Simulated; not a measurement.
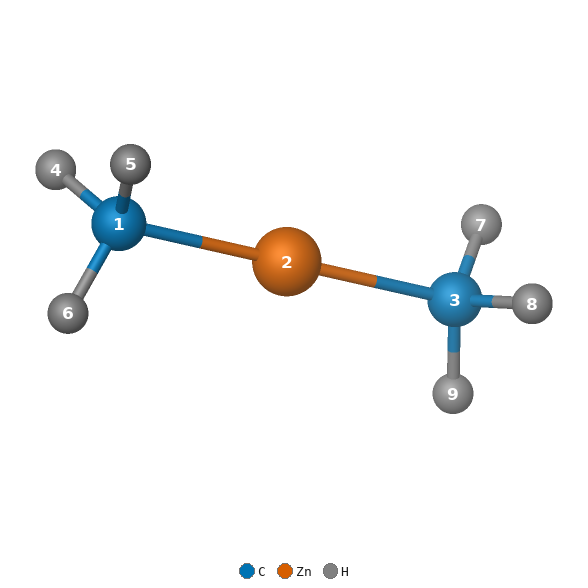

Atoms carry their numbers in the input. The computed structure is the end point of a PBE0-D4/def2-TZVP optimisation. No frequency run is at hand to confirm it as a minimum.

Give the bond lengths.

```
  bond  length (Å)
C1–Zn2       1.943
 C1–H4       1.093
 C1–H5       1.093
 C1–H6       1.093
Zn2–C3       1.942
 C3–H7       1.093
 C3–H8       1.093
 C3–H9       1.093
```

Cost: the PBE0-D4/def2-TZVP relaxation behind this took 8.5 s (wall time) on one NVIDIA H100 GPU, with 2 threads (processor not recorded). Shared GPU; development build.
